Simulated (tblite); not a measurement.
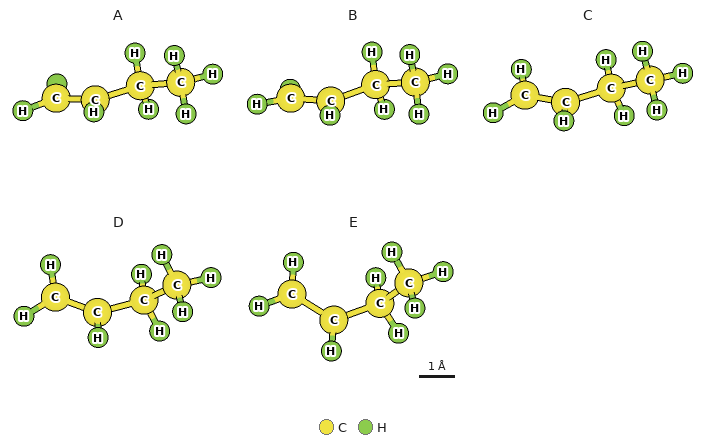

5 geometries from one relaxation of C4H8 (charge +1, multiplicity 2), in shuffled order. Style: ball-and-stick. Shown at a tilt.

Level of theory: tblite 0.8.0, GFN2-xTB geometry optimisation, gas phase. 

Put them in the order of the run, from the start to the converged end.

E, D, C, A, B. They are steps 0, 28, 42, 52, 86, at +11.2 kcal/mol, +2.99 kcal/mol, +1.80 kcal/mol, +0.50 kcal/mol relative to the last. The largest move after the best rigid fit is that of an H atom, 1.22 Å. Largest moves by element: H 1.22 Å, C 0.40 Å. Near-neighbour distances that change, for instance: C–C 1.445 → 1.355 Å, C–C 1.530 → 1.497 Å, C–C 1.497 → 1.467 Å, C–H 1.108 → 1.088 Å. Among the angles between lasting bonds that change: H–C–H 107.3° → 100.3°, C–C–C 110.6° → 117.4°, C–C–H 108.4° → 104.5°. Groups turn about C–C by about 60°. Over 86 geometry steps the energy falls by 11.2 kcal/mol.

Cost: the GFN2-xTB geometry optimisation behind this (12 atoms in its input) took 0.29 s of wall time on one thread of Arm Neoverse V1, with a peak memory of 0.18 GiB. The host was shared, so the time is rough.
